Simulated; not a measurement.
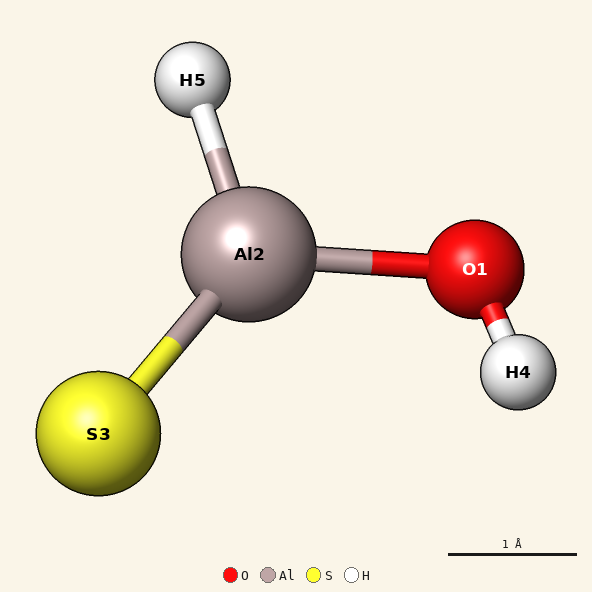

The view is orthographic, and the bar gives the scale. Charge −1, singlet. The geometry was computed by an optimisation with PBE-D4/def2-SVPD. No frequency run is at hand to confirm it as a minimum.

Reconstruct the coordinates (Å) as seen: x to the right, y up, z towards the viewer, origin at the mean of the atomic positions.

```xyz
5
AlH2OS
O    1.32   0.10  -0.29
Al  -0.45   0.22  -0.05
S   -1.63  -1.19   0.99
H    1.66  -0.71   0.14
H   -0.89   1.58  -0.80
```

Cost: the calculation behind this (5 atoms in its input) took 14 s (wall time) on 2 threads of Arm Neoverse V1. The host was shared with other jobs. The program was a development build.
